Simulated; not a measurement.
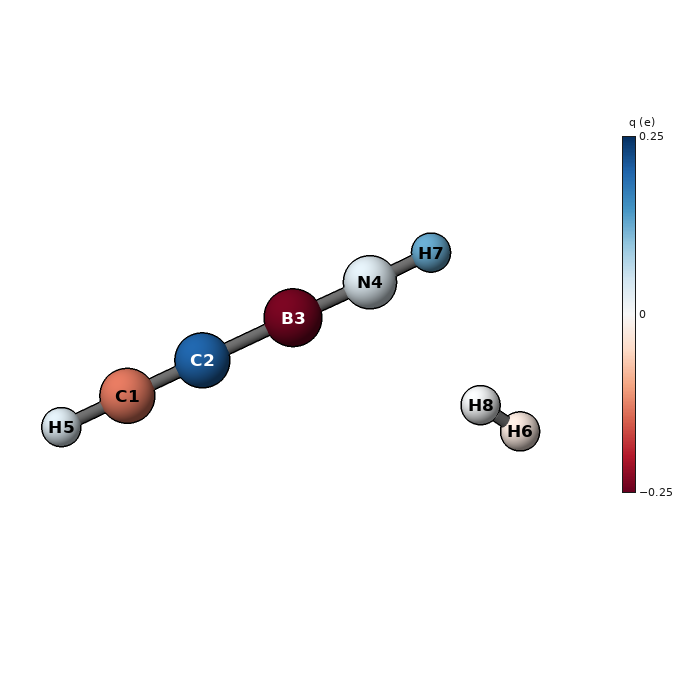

Atoms are coloured by their Mulliken charges. The computed structure is the end point of a PBE-D4/def2-SVP optimisation. No frequency run is at hand to confirm it as a minimum. Properties computed with RKS PBE-D4/def2-SVP.

Which atom carries the highest charge (most positive or least negative)?

Answer. C2 (0.20 e).

And the lowest?

Answer. B3 (−0.24 e).

Give the Mulliken charges atom by atom.

| atom | value (e) |
| --- | --- |
| C1 | −0.13 |
| C2 | 0.20 |
| B3 | −0.24 |
| N4 | 0.03 |
| H5 | 0.03 |
| H6 | −0.02 |
| H7 | 0.13 |
| H8 | 0.01 |

Mulliken values depend strongly on the basis set and can even reverse the polarity of a bond.

Time and hardware: a run of the calculation behind this (8 atoms in its input) needed 34 s of wall time on 2 threads of Intel Xeon Platinum 8259CL. The host was shared, so the time is rough. The program was a development build.
